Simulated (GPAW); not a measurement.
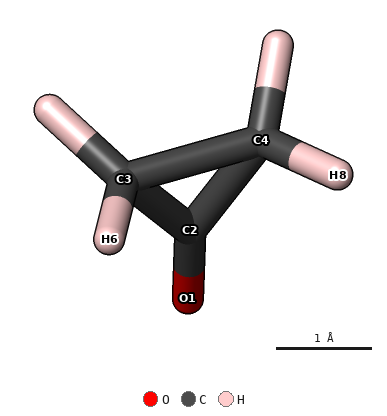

Figure 1. The structure (stick view, seen at a tilt; atoms are numbered from 1 in the order of the input). Bond lengths as drawn: C–C 1.46 to 1.54 Å, C–H 1.08 Å and C–O 1.19 Å.

Atomisation calculation, with input and output: C3H4O

The run: atomisation calculation of C3H4O, SMILES O=C1CC1. Method and program: PBE/plane waves, RKS, scalar-relativistic datasets (GPAW 26.7.0).

The geometry comes from this level: GFN2-xTB.

## Input file (run.py)
```python
from ase import Atoms
from gpaw import GPAW, PW

molecule = Atoms('OCCCHHHH',
    positions=[[ -1.869060,   0.509560,   0.865360],
               [ -0.821000,   0.223790,   0.380300],
               [  0.529990,   0.638040,   0.007180],
               [  0.017450,  -0.786990,  -0.260520],
               [  0.660160,   1.302500,  -0.833800],
               [  1.265290,   0.779130,   0.785220],
               [ -0.195950,  -1.071190,  -1.280330],
               [  0.413110,  -1.594840,   0.336590]])
molecule.center(vacuum=4.5)

calculator = GPAW(mode=PW(600), xc='PBE', maxiter=100, symmetry='off', txt='-')
molecule.calc = calculator

e = molecule.get_potential_energy()
e_mol = {'PBE': e}

e_atom = {}
for symbol in sorted(set(molecule.symbols)):
    atom = Atoms(symbol, cell=molecule.cell, pbc=molecule.pbc)
    atom.center()
    atom.calc = GPAW(mode={'name': 'pw', 'ecut': 600},
                     xc='PBE',
                     maxiter=150,
                     symmetry='off',
                     hund=True,
                     txt=f'{symbol}_atom.txt')
    e = atom.get_potential_energy()
    e_atom[symbol] = {'PBE': e}

atomisation = {xc: sum(e_atom[x][xc] for x in molecule.symbols) - e_mol[xc] for xc in e_mol}
for xc, de in atomisation.items():
    print(f'{xc:32} {de:9.3f} eV')
```

Machine: 1 thread of Intel Xeon @ 2.70GHz, 189 GiB of memory available, shared host.

Run as:
```bash
python run.py > run.log
```

## Output
```
__  _  _
 | _ |_)|_||  |
 |__||  | ||/\| - 26.7.0

units:  Angstrom and eV
cores:  1
OpenMP: False

Versions:
  Python: 3.12.14
  ASE:    3.29.0
  Numpy:  2.5.5
  Scipy:  1.18.1
  Libxc:  7.0.0

Input parameters:
  mode=PW(ecut=600.0),
  maxiter=100,
  symmetry=Symmetry(point_group=False, time_reversal=False),
  xc=XC(name='PBE')

Diagonalizing LCAO Hamiltonian
Converting LCAO to pw mode
        .-----------------------------.
       /|                             |
      / |                             |
     /  |                             |
    /   |                             |
   /    |                             |
  /     |                             |
 *      |                             |
 |      |                             |
 |      |       O       H             |
 |      |         C   CH              |
 |      |           H                 |
 |      |          H                  |
 |      |                             |
 |      .-----------------------------.
 |     /                             /
 |    /                             /
 |   /                             /
 |  /                             /
 | /                             /
 |/                             /
 *-----------------------------*

Atoms  # Å, Bohr magnetons
|   | symbol |        x |        y |        z |    initial magnetic moments |
|---|--------|----------|----------|----------|-----------------------------|
| 0 |      O | 4.500000 | 6.604400 | 6.645690 | ( 0.0000,  0.0000,  0.0000) |
| 1 |      C | 5.548060 | 6.318630 | 6.160630 | ( 0.0000,  0.0000,  0.0000) |
| 2 |      C | 6.899050 | 6.732880 | 5.787510 | ( 0.0000,  0.0000,  0.0000) |
| 3 |      C | 6.386510 | 5.307850 | 5.519810 | ( 0.0000,  0.0000,  0.0000) |
| 4 |      H | 7.029220 | 7.397340 | 4.946530 | ( 0.0000,  0.0000,  0.0000) |
| 5 |      H | 7.634350 | 6.873970 | 6.565550 | ( 0.0000,  0.0000,  0.0000) |
| 6 |      H | 6.173110 | 5.023650 | 4.500000 | ( 0.0000,  0.0000,  0.0000) |
| 7 |      H | 6.782170 | 4.500000 | 6.116920 | ( 0.0000,  0.0000,  0.0000) |

Unit cell  # Å
| periodic |         x |         y |         z |   lengths |    angles |
|----------|-----------|-----------|-----------|-----------|-----------|
|       no | 12.134350 |  0.000000 |  0.000000 | 12.134350 | 90.000000 |
|       no |  0.000000 | 11.897340 |  0.000000 | 11.897340 | 90.000000 |
|       no |  0.000000 |  0.000000 | 11.145690 | 11.145690 | 90.000000 |

Number of symmetries: 1
Symmetry operations  # r_c * U_cc + t_c -> r_c
|   | kind |            matrix            |
|---|------|------------------------------|
| 0 |  E   |  1, 0, 0,  0, 1, 0,  0, 0, 1 |

BZ-sampling:
  Number of BZ points: 1
  Number of IBZ points: 1

  Monkhorst-Pack size: [1, 1, 1]
  Monkhorst-Pack shift: [0, 0, 0]

K-points  # in reciprocal-cell coordinates
|   |                                coordinates |     weight |
|---|--------------------------------------------|------------|
| 0 | (  0.00000000,   0.00000000,   0.00000000) | 1.00000000 |

Plane wave coefficients: 26864
Cutoff: 600.0 eV

Spin-components: 1 (collinear spins)
Bands:           18
Projectors:      32
Spin-degeneracy: 2
Datatype:        float64

  Storage: CPU
  Wave functions: 7_736_832 bytes (7_736_832 per core)
  Projectors: 12_894_720 bytes (12_894_720 per core)

Parallelization:
  kpt:    1
  domain: 1
  band:   1

Density:
  Valence electrons: 22.0
  Components: 1
  Grid points: [70 70 63]
  Charge: 0.0  # |e|

Potential:
  Grid points: [70 70 63]

species:
  O:
    name:    Oxygen
    Z:       8.0
    valence: 6
    core:    2
    charge:  0.0  # [|e|]
    file:    O.PBE.gz
    compensation charges:
      type: gauss
      rc: 0.21  # [Å]
      lmax: 2
    cutoffs:
      filter: 1.17  # [Å]
      core: 0.83  # [Å]
    projectors
    | kind |    occ | energy [eV] | rcut [Å] |
    |------|--------|-------------|----------|
    |   2s |  2.000 |     -23.961 |    0.688 |
    |   2p |  4.000 |      -9.029 |    0.598 |
    |    s |        |       3.251 |    0.688 |
    |    p |        |      18.182 |    0.598 |
    |    d |        |       0.000 |    0.619 |

    Using partial waves for O as LCAO basis

  C:
    name:    Carbon
    Z:       6.0
    valence: 4
    core:    2
    charge:  0.0  # [|e|]
    file:    C.PBE.gz
    compensation charges:
      type: gauss
      rc: 0.20  # [Å]
      lmax: 2
    cutoffs:
      filter: 1.14  # [Å]
      core: 1.14  # [Å]
    projectors
    | kind |    occ | energy [eV] | rcut [Å] |
    |------|--------|-------------|----------|
    |   2s |  2.000 |     -13.751 |    0.635 |
    |   2p |  2.000 |      -5.284 |    0.635 |
    |    s |        |      13.461 |    0.635 |
    |    p |        |      21.927 |    0.635 |
    |    d |        |       0.000 |    0.635 |

    Using partial waves for C as LCAO basis

  H:
    name:    Hydrogen
    Z:       1.0
    valence: 1
    core:    0
    charge:  0.0  # [|e|]
    file:    H.PBE.gz
    compensation charges:
      type: gauss
      rc: 0.15  # [Å]
      lmax: 2
    cutoffs:
      filter: 0.85  # [Å]
      core: 0.53  # [Å]
    projectors
    | kind |    occ | energy [eV] | rcut [Å] |
    |------|--------|-------------|----------|
    |   1s |  1.000 |      -6.494 |    0.476 |
    |    s |        |      20.717 |    0.476 |
    |    p |        |       0.000 |    0.476 |

    Using partial waves for H as LCAO basis

Reference energy: -5173.697297  # eV

eigensolver:
  PPCG
  Converge bands: occupied
  niter=2

density mixing:
  MSR1-Mixer
  Pratt-step length: 0.05
  Maximum mixing coefficient: 0.75
  Old densities: 10
  SVD Regularization: 0.005
  Good broyden scale: 1.0
  Trust region scale: 1.0
  Backstep threshold: 4.0
  History deletion threshold: 6.0
  Fourier metric: weight=20.0, sigma=0.015

occupation numbers:
  # Zero width

poisson solver:
  ecut: 4800.0  # eV

xc functional:
  name: PBE with 2 nearest neighbor stencil

Initialization done in: 5.143 s

convergence criteria:
- Maximum [total energy] change in last 3 cyles: 0.0005 eV / valence electron
- Maximum integral of absolute [dens]ity change: 0.0001 electrons / valence electron
- Maximum integral of absolute [eigenst]ate change: 4e-08 eV^2 / valence electron
maximum number of iterations: 100

SCF iterations
|iter     |     time |      energy | eigst |  dens |
|---------|----------|-------------|-------|-------|
|iter:   1| 00:00:06 |  -51.223288 | +0.69 |       |
|iter:   2| 00:00:09 |  -50.488817 | -1.11 | -0.65 |
|iter:   3| 00:00:12 |  -47.054525 | -0.38 | -0.69 |
|iter:   4| 00:00:15 |  -46.955175 | -0.95 | -1.23 |
|iter:   5| 00:00:18 |  -46.804559 | -1.45 | -1.43 |
|iter:   6| 00:00:21 |  -46.800091 | -2.78 | -1.76 |
|iter:   7| 00:00:24 |  -46.800281c| -3.98 | -2.44 |
|iter:   8| 00:00:27 |  -46.800327c| -5.18 | -2.95 |
|iter:   9| 00:00:30 |  -46.800332c| -6.05 | -3.46 |
|iter:  10| 00:00:32 |  -46.800332c| -6.92 | -4.13c|
|iter:  11| 00:00:35 |  -46.800332c| -7.42c| -4.79c|

Converged in 11 steps
SCF loop duration: 29.297 s (2.663 s/step)
Energy contributions relative to reference atoms: (reference = -5173.697297)

Energy contributions:
  Kinetic:          50.933284
  Coulomb:         -53.521059
  Zero:              0.211818
  External:          0.000000
  Xc:              -44.424374
  Entropy:           0.000000
  Spinorbit:         0.000000
  ----------------------------
  Free energy:     -46.800332
  Extrapolated:    -46.800332

dipole moment: (0.530801, -0.144702, -0.246093)  # |e|*Ang

Fermi level: -3.566
Eigenvalues  # (at kpt = [0.000, 0.000, 0.000])
| band index |      eig [eV] | occ [0-2] |
|------------|---------------|-----------|
|          0 |       -26.379 |     2.000 |
|        ... |               |           |
|          3 |       -13.505 |     2.000 |
|          4 |       -12.331 |     2.000 |
|          5 |       -11.252 |     2.000 |
|          6 |       -10.002 |     2.000 |
|          7 |        -9.266 |     2.000 |
|          8 |        -9.137 |     2.000 |
|          9 |        -8.047 |     2.000 |
|         10 |        -5.257 |     2.000 |
|         11 |        -1.875 |     0.000 |
|         12 |        -0.463 |     0.000 |
|         13 |         0.350 |     0.000 |
|         14 |         0.597 |     0.000 |
|         15 |         0.631 |     0.000 |
|         16 |         0.725 |     0.000 |
|         17 |         0.910 |     0.000 |

Gap: 3.382 eV
Transition (v -> c):
  (s=0, k=0, n=10, [0.00, 0.00, 0.00]) -> (s=0, k=0, n=11, [0.00, 0.00, 0.00])
No difference between direct/indirect transitions
vacuum-level: 0.267  # V
PBE                                 36.244 eV
```

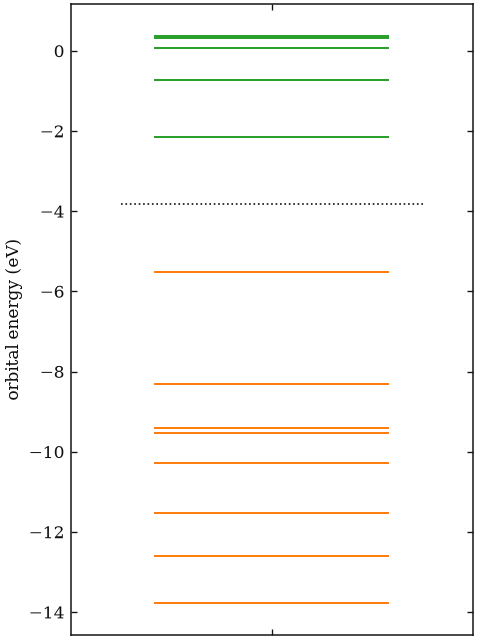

Figure 2. Orbital energies near the frontier; the dotted line parts filled from empty levels, and levels within 0.02 eV of each other stand side by side. Highest filled −5.52 eV, lowest empty −2.14 eV, 3.38 eV apart.

## Results in brief

| quantity | value |
| --- | --- |
| outcome | converged |
| energy relative to the program's reference atoms | −46.8003 eV |
| atomisation energy | 36.244 eV |
| HOMO | −5.52 eV |
| LUMO | −2.14 eV |
| dipole moment | 2.89 D |
| wall time | 96 s |
| peak memory | 1.5 GiB |
